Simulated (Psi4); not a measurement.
**TPSSh/def2-SVPD run of CH2BrCl (bromochloromethane)**

Aim: the vertical ionisation energy of CH2BrCl (bromochloromethane) at TPSSh/def2-SVPD, from 2 runs. 

The results are computed with Psi4 1.11.

3 further runs of the same task are left out: 3 that didn't finish.

## 1. The structure to begin with

CH2BrCl has 5 atoms, charge 0, and is taken as a singlet. SMILES: `ClCBr`. Geometry: relaxed at PBE0-D4/def2-TZVP.

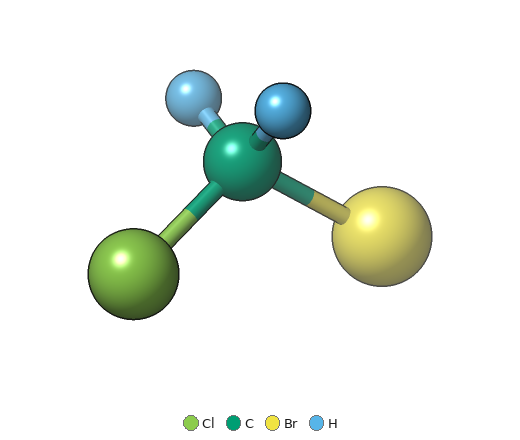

Viewed from a chosen angle; chlorine green, carbon teal, bromine yellow, hydrogen blue.

## 2. A single-point energy at TPSSh/def2-SVPD

The input, job.in:

```
memory 1.6 GB

molecule geom {
  Cl    -1.615160     0.158590     0.518920
  C      0.000480     0.049280    -0.158560
  Br     1.312450    -0.602100     1.097990
  H      0.318120     1.039590    -0.466820
  H     -0.015900    -0.645360    -0.991530
  symmetry c1
}

set basis def2-SVPD
set puream true
set e_convergence 1e-09
set d_convergence 1e-08
set scf_type pk
set dft_radial_points 99
set dft_spherical_points 590

e, wfn = energy('tpssh', return_wfn=True)
oeprop(wfn, 'MULLIKEN_CHARGES', 'WIBERG_LOWDIN_INDICES', 'DIPOLE', title='TPSSH')
```

On the command line:

```bash
$ psi4 -i job.in -o job.out -n 1
```

job.out:

```text
[...]
  Running in c1 symmetry.
[...]
  Nuclear repulsion =  219.356437009983296
[...]
  Multiplicity = 1
[...]
  Nalpha       = 30
  Nbeta        = 30
[...]
    Number of basis functions: 104
[...]
   @RKS iter   1: -3072.78678037058398   -1.19568e+00   1.34536e-02 ADIIS/DIIS
[...]
   @RKS iter  11: -3073.12173520584429   -1.40972e-11   4.68366e-09 DIIS
[...]
    Orbital Energies [Eh]
    ---------------------
    Doubly Occupied:
       1A   -482.509878     2A   -101.382642     3A    -62.257217
       4A    -56.060350     5A    -56.056248     6A    -56.056109
       7A    -10.247931     8A     -9.405509     9A     -8.629584
      10A     -7.161845    11A     -7.150956    12A     -7.150422
      13A     -6.455774    14A     -6.441761    15A     -6.441266
      16A     -2.578605    17A     -2.574988    18A     -2.574609
      19A     -2.563816    20A     -2.563814    21A     -0.874935
      22A     -0.779143    23A     -0.645923    24A     -0.484965
      25A     -0.450320    26A     -0.424785    27A     -0.314987
      28A     -0.313241    29A     -0.286756    30A     -0.284072
[...]
  @RKS Final Energy: -3073.12173520584429
   => Energetics <=
    Nuclear Repulsion Energy =            219.3564370099832956
    One-Electron Energy =               -4705.8392918795507285
    Two-Electron Energy =                1526.7045344071898398
    DFT Exchange-Correlation Energy =    -113.3434147434665817
    Empirical Dispersion Energy =           0.0000000000000000
    VV10 Nonlocal Energy =                  0.0000000000000000
    Total Energy =                      -3073.1217352058442884
[...]
 Multipole Moments:
 ------------------------------------------------------------------------------------
     Multipole            Electronic (a.u.)      Nuclear  (a.u.)        Total (a.u.)
 ------------------------------------------------------------------------------------
 L = 1.  Multiply by 2.5417464519 to convert [e a0] to [Debye]
 Dipole X            :          6.6731175           -6.5299716            0.1431459
 Dipole Y            :         -2.7525329            2.9054683            0.1529354
 Dipole Z            :          4.5909881           -5.1732225           -0.5822344
 Magnitude           :                                                    0.6187705
[...]
  Mulliken Charges: (a.u.)
   Center  Symbol    Alpha    Beta     Spin     Total
       1    CL     8.67570  8.67570  0.00000 -0.35140
       2     C     2.93986  2.93986  0.00000  0.12028
       3    BR    17.55479 17.55479  0.00000 -0.10957
       4     H     0.41483  0.41483  0.00000  0.17035
       5     H     0.41483  0.41483  0.00000  0.17035
   Total alpha = 30.00000, Total beta = 30.00000, Total charge =  0.00000
  Wiberg Bond Indices using Orthogonal Lowdin Orbitals:
[...]
```

It took 29 s on 1 thread of Intel Xeon Platinum 8488C (Sapphire Rapids), shared host; peak memory 0.7 GiB.

## 3. The doublet cation: energy and gradient at UTPSSh/def2-SVPD

The input, ch2brcl.json:

```json
{
  "schema_name": "qcschema_input",
  "schema_version": 1,
  "molecule": {
    "schema_name": "qcschema_molecule",
    "schema_version": 2,
    "symbols": ["Cl", "C", "Br", "H", "H"],
    "geometry": [-3.05221005, 0.29969167, 0.98061668, 0.00090707, 0.0931257, -0.29963497, 2.48017105, -1.1378041, 2.07490039, 0.60115967, 1.96454038, -0.88216195, -0.03004665, -1.21955365, -1.87372014],
    "molecular_charge": 1,
    "molecular_multiplicity": 2,
    "fix_symmetry": "c1"
  },
  "driver": "gradient",
  "model": {
    "method": "tpssh",
    "basis": "def2-SVPD"
  },
  "keywords": {
    "reference": "uks",
    "puream": true,
    "e_convergence": 1e-09,
    "d_convergence": 1e-08,
    "scf_type": "pk",
    "dft_radial_points": 99,
    "dft_spherical_points": 590,
    "maxiter": 100,
    "scf_properties": ["MAYER_INDICES", "DIPOLE", "MULLIKEN_CHARGES"]
  }
}
```

On the command line:

```bash
$ psi4 --qcschema ch2brcl.json -n 1 --memory 1600MB
```

stdout:

```text
[...]
  Running in c1 symmetry.
[...]
  Nuclear repulsion =  219.356437136673179
[...]
  Multiplicity = 2
[...]
  Nalpha       = 30
  Nbeta        = 29
[...]
    Number of basis functions: 104
[...]
   @UKS iter   1: -3072.42584303592503   -8.34747e-01   1.30441e-02 ADIIS/DIIS
[...]
   @UKS iter  19: -3072.73151087854148   -3.59250e-11   7.35239e-09 DIIS
[...]
   @S^2 Observed:                7.519546185E-01
[...]
  @UKS Final Energy: -3072.73151087854148
   => Energetics <=
    Nuclear Repulsion Energy =            219.3564371366731791
    One-Electron Energy =               -4689.8026115666543774
    Two-Electron Energy =                1510.7515912356907393
    DFT Exchange-Correlation Energy =    -113.0369276842505997
    Empirical Dispersion Energy =           0.0000000000000000
    VV10 Nonlocal Energy =                  0.0000000000000000
    Total Energy =                      -3072.7315108785414850
[...]
 Multipole Moments:
 ------------------------------------------------------------------------------------
     Multipole            Electronic (a.u.)      Nuclear  (a.u.)        Total (a.u.)
 ------------------------------------------------------------------------------------
 L = 1.  Multiply by 2.5417464519 to convert [e a0] to [Debye]
 Dipole X            :          6.3724275           -6.5299716           -0.1575441
 Dipole Y            :         -2.6128321            2.9054683            0.2926361
 Dipole Z            :          4.3337904           -5.1732225           -0.8394321
 Magnitude           :                                                    0.9028302
[...]
  Mulliken Charges: (a.u.)
   Center  Symbol    Alpha    Beta     Spin     Total
       1    CL     8.67856  8.37652  0.30204 -0.05508
       2     C     2.90462  3.00597 -0.10135  0.08941
       3    BR    17.62629 16.98851  0.63778  0.38520
       4     H     0.39526  0.31450  0.08076  0.29023
       5     H     0.39527  0.31450  0.08076  0.29023
   Total alpha = 30.00000, Total beta = 29.00000, Total charge =  1.00000
  Mayer Bond Indices:
  Total Bond Index:
[...]
  -Total Gradient:
     Atom            X                  Y                   Z
    ------   -----------------  -----------------  -----------------
       1       -0.002726963479    -0.001667219019     0.007089978191
       2        0.016067018701     0.007195969409    -0.033337354873
       3       -0.003931334962    -0.000848004402     0.005226129746
       4       -0.006969032958    -0.013793188094     0.006943117948
       5       -0.002428846518     0.009111027692     0.014075769450
[...]
```

The result, in JSON:

```text
{
 "driver": "gradient",
 "model": {
  "method": "tpssh",
  "basis": "def2-SVPD"
 },
 "success": true,
 "return_result": [-0.002726963478776434, -0.0016672190186251025, 0.007089978191156365, 0.016067018701287142, 0.007195969409146477, -0.033337354872699204, -0.003931334962460051, -0.000848004401900429, 0.005226129745977248, -0.006969032958273322, -0.013793188094442965, 0.006943117947835392, -0.0024288465176220573, 0.009111027691591639, 0.014075769450443532],
 "properties": {
  "calcinfo_nbasis": 104,
  "calcinfo_nmo": 104,
  "calcinfo_nalpha": 30,
  "calcinfo_nbeta": 29,
  "calcinfo_natom": 5,
  "nuclear_repulsion_energy": 219.35643713667318,
  "return_energy": -3072.7315108785415,
  "return_gradient": [-0.002726963478776434, -0.0016672190186251025, 0.007089978191156365, 0.016067018701287142, 0.007195969409146477, -0.033337354872699204, -0.003931334962460051, -0.000848004401900429, 0.005226129745977248, -0.006969032958273322, -0.013793188094442965, 0.006943117947835392, -0.0024288465176220573, 0.009111027691591639, 0.014075769450443532],
  "scf_one_electron_energy": -4689.802611566654,
  "scf_two_electron_energy": 1510.7515912356907,
  "scf_xc_energy": -113.0369276842506,
  "scf_dipole_moment": [-0.15754406437614588, 0.2926361366255992, -0.8394321043802719],
  "scf_total_energy": -3072.7315108785415,
  "scf_total_gradient": [-0.002726963478776434, -0.0016672190186251025, 0.007089978191156365, 0.016067018701287142, 0.007195969409146477, -0.033337354872699204, -0.003931334962460051, -0.000848004401900429, 0.005226129745977248, -0.006969032958273322, -0.013793188094442965, 0.006943117947835392, -0.0024288465176220573, 0.009111027691591639, 0.014075769450443532],
  "scf_iterations": 19
 }
}
```

It took 77 s on 1 thread of Intel Xeon Platinum 8488C (Sapphire Rapids), shared host; peak memory 0.7 GiB.

## 4. What came out

Level: TPSSh/def2-SVPD.

| quantity | value |
| --- | --- |
| singlet CH2BrCl: total energy | -3073.12174 Eh |
| singlet CH2BrCl: dipole moment | 1.57 D |
| singlet CH2BrCl: HOMO energy | -7.73 eV |
| singlet CH2BrCl: LUMO energy | -1.33 eV |
| singlet CH2BrCl: HOMO–LUMO gap | 6.40 eV |
| doublet cation: total energy | -3072.73151 Eh |
| doublet cation: HOMO energy (highest over α and β) | -14.43 eV |
| doublet cation: LUMO energy (lowest over α and β) | -13.46 eV |
| doublet cation: ⟨S²⟩ | 0.752 |
| doublet cation: largest force on an atom | 1.939 eV/Å |
| vertical ionisation energy (to the doublet cation) | 10.619 eV |

**Reading.** Removing an electron at fixed nuclei costs 10.62 eV (1025 kJ/mol). −ε(HOMO) before ionisation, 7.73 eV, is 2.89 eV below this ionisation energy. Mulliken charges (singlet CH2BrCl) run from -0.35 on Cl1 to +0.17 on H4; in a basis this large or diffuse they mean little. Mulliken charges (doublet cation) run from -0.06 on Cl1 to +0.39 on Br3; in a basis this large or diffuse they mean little.
